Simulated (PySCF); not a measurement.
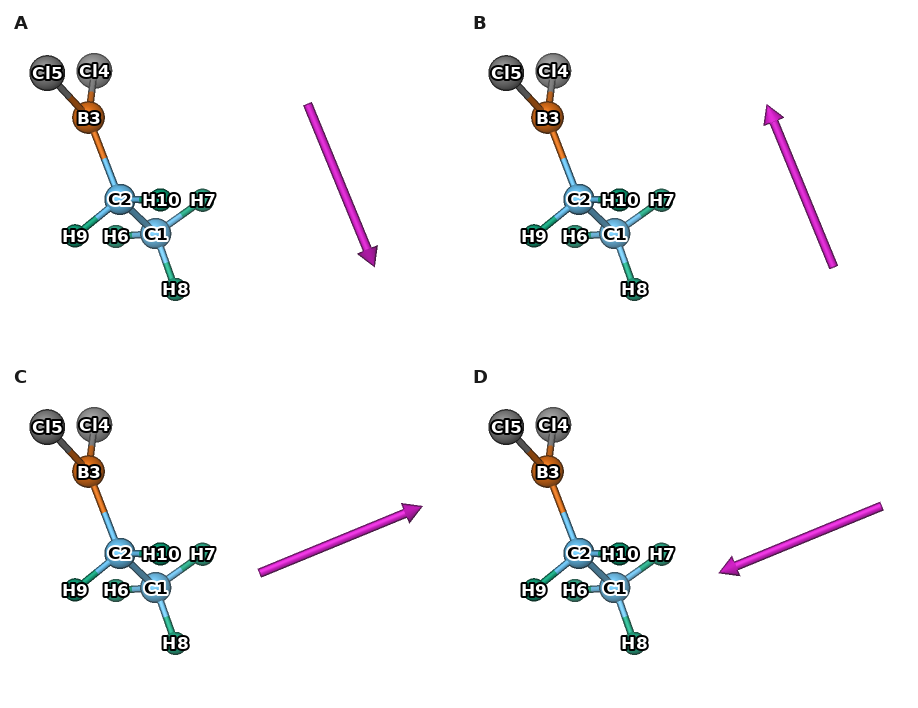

The same molecule four times, each with an arrow. Computed geometry: GFN2-xTB optimisation. No frequency run is at hand to confirm it as a minimum. Properties computed with CAM-B3LYP/def2-SVPD, gas phase (PySCF 2.14.0).

Question: Which arrow points along the dipole moment, from the negative to the positive end?

Answer: A. The dipole moment is 1.34 D; it points from the side of Cl5 to the side of H8 (the outermost atoms at the two ends).

The geometry is semi-empirical. Around B such bond lengths and angles can be off by a tenth of an ångström or more and by several degrees, and values that hang on the shape move with them.

Timing: the TDDFT CAM-B3LYP/def2-SVPD run behind this (10 atoms in its input) took 15 s of wall time on one thread (processor not recorded).
